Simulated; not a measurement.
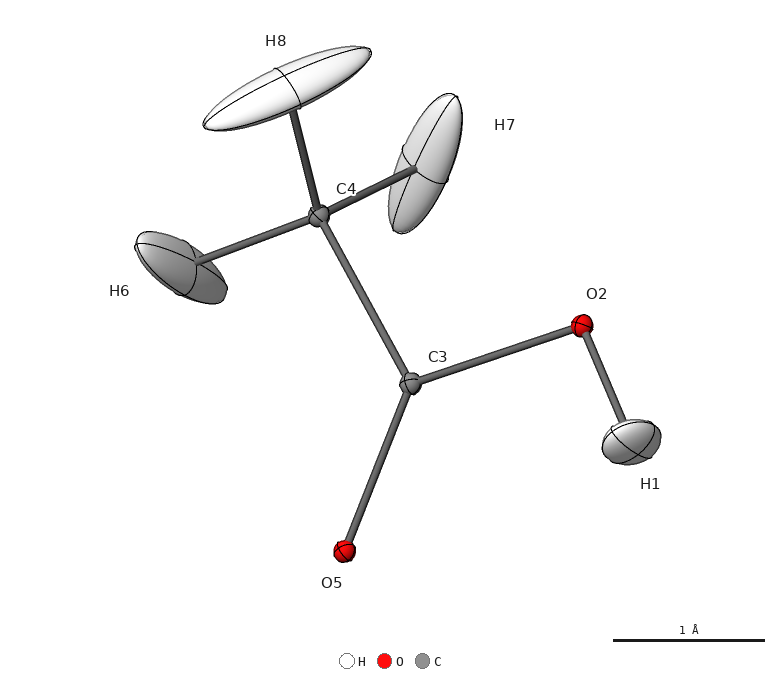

Displacement ellipsoids at the 50 % level, from the internal vibrations of the free molecule (harmonic, no overall translation or rotation; no half-axis is drawn under 0.075 Å). Vibrations computed with RKS PBE0-D4/def2-TZVP. Temperature: 100 K.

Question. Which atom moves most?

Answer. H7, H8, with U_eq = 0.0615 Å².

Question. Does H7 move more along its bond or across it?

Answer. Across it: the root-mean-square amplitude is 0.074 Å along the bond and up to 0.403 Å across, since bending and torsion are softer than stretching.

List U_eq and the three principal root-mean-square amplitudes for each kind of atom.

| atom | U_eq (Å²) | rms amplitudes (Å) |
| --- | --- | --- |
| H1 | 0.0151 | 0.070, 0.124, 0.157 |
| O2 | 0.00096 | 0.026, 0.032, 0.034 |
| C3 | 0.0012 | 0.029, 0.031, 0.040 |
| C4 | 0.00084 | 0.019, 0.030, 0.035 |
| O5 | 0.00096 | 0.027, 0.029, 0.036 |
| H6 | 0.0503 | 0.076, 0.128, 0.359 |
| H7, H8 | 0.0615 | 0.074, 0.129, 0.403 |

The PBE0-D4/def2-TZVP vibrational analysis behind this (8 atoms in its input) took 41 s of wall time on 4 threads of Arm Neoverse V1. Command: `dft run in.yaml --threads 4 --pin off --events-out ev --progress --plain --max-ram 9574MiB`. The host was shared with other jobs. The program was a development build.
